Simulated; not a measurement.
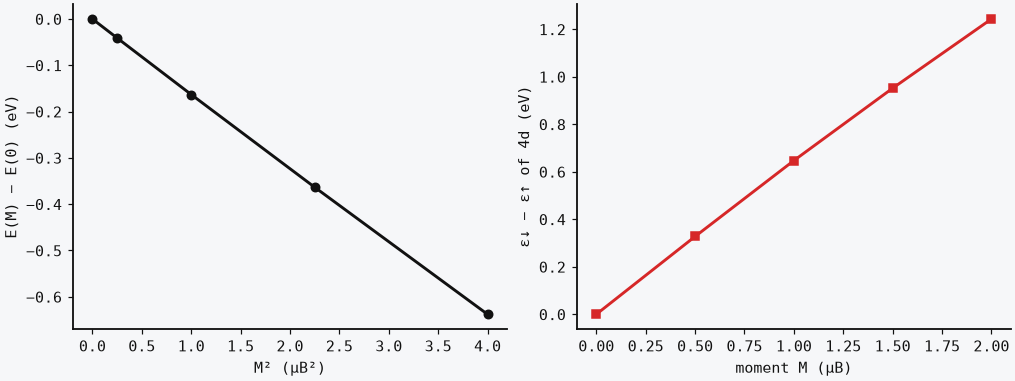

For Zr²⁺ in [Kr] 4d2, the spin moment of the 4d shell is fixed at a series of values. All numbers are computed, not measured: scalar-relativistic Kohn-Sham, BLYP, spin-polarised, spherical densities, finite nucleus (the in-house radial solver). The plot shows the energy and the exchange splitting.

Q: Describe both curves.

A: The energy falls with the moment, to −0.638 eV at M = 2 μB, the largest moment run, in line with Hund's first rule (at fractional spins the functional's fractional-spin error adds to the fall). A fit E = −I M²/4 gives an exchange integral I of about 0.64 eV, and the exchange splitting grows nearly in proportion to M, to 1.24 eV (0.62 eV per μB).

Run times: 5 timed runs behind this took 0.25 to 0.26 s of wall time each (median 0.26 s), on one thread (processor not recorded).
